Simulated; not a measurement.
# Layer-resolved density of states of germanene under 1T-BiSCl

The density of states of germanene under 1T-BiSCl, projected onto the atoms of each layer (r²SCAN-D4, 42 × 42 k-points in the plane). Symbols along the top name the layers, the dashed line is the Fermi level. The brightest or darkest 1 % of values share one colour.

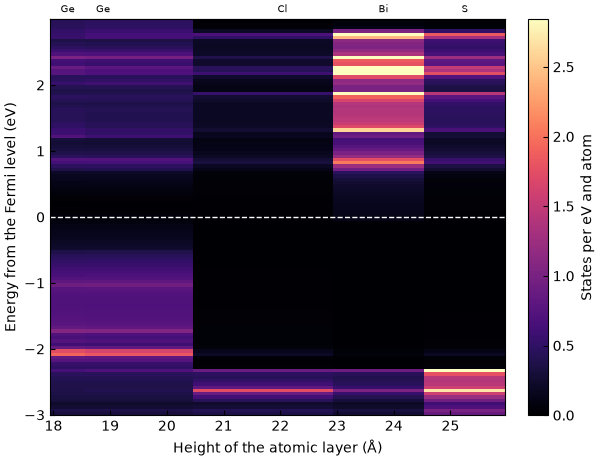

Within 1 eV of the Fermi level several layers, among them the Bi one at 23.8 Å, have the most states, 0.29 per eV and atom, and the Cl layer at 22.0 Å the fewest, 0.04. Spin–orbit coupling is left out. Both sheets share one cell in the plane, so at least one of them is strained.

Unless a measurement is named, the values are calculated.

Cost of the run (SCF, bands and DOS, r2SCAN-D4, Ge2BiSCl, 5 atoms, k-mesh 42×42×1, cutoff 500 eV): 5.1 min of wall time on 4 threads of Arm Neoverse V2, shared host.
